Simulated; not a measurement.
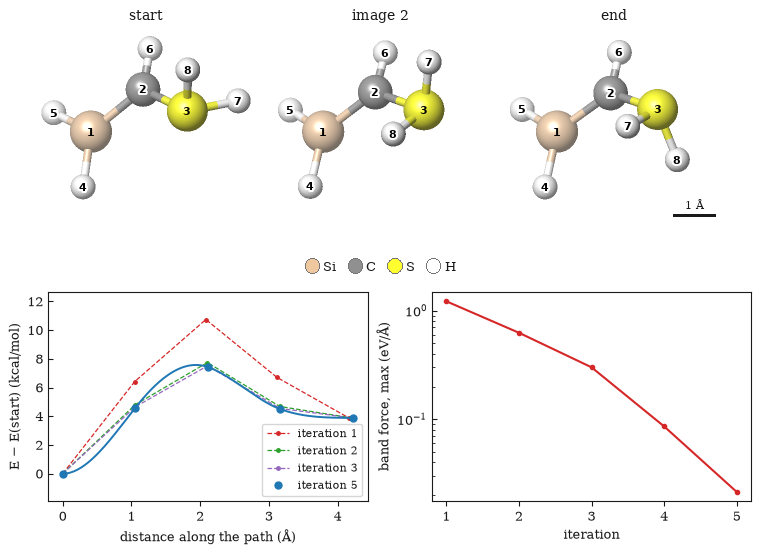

A search for the minimum-energy path of CH5SSi (charge +1) by the nudged elastic band. Images are numbered from 0 (start) to 4 (end). The plot follows the band through its iterations. Style: ball-and-stick. Shown from a free direction.

Theory: RHF/def2-TZVP. Settings: 3 movable images; no climbing image; force threshold 0.05 eV/Å; iteration limit 60; starting path by image-dependent pair potential.

How did the profile develop, and is the result final?

The run is converged, with reservations. The band converged in 5 iterations. The largest component of the band force went from 1.2 to 0.021 eV/Å. No image climbed, so unless symmetry puts the highest image on the saddle point, the true maximum along this path can be higher. So few images resolve the path coarsely. The first iteration put the highest image at 10.7 kcal/mol. The energy climbs by 7.4 kcal/mol to image 2 and then falls by 3.5 kcal/mol, so the end point sits at +3.9 kcal/mol.

The run took 21 s on 2 threads of Intel(R) Xeon(R) Platinum 8488C (Sapphire Rapids) (shared host), peak memory 0.3 GiB.
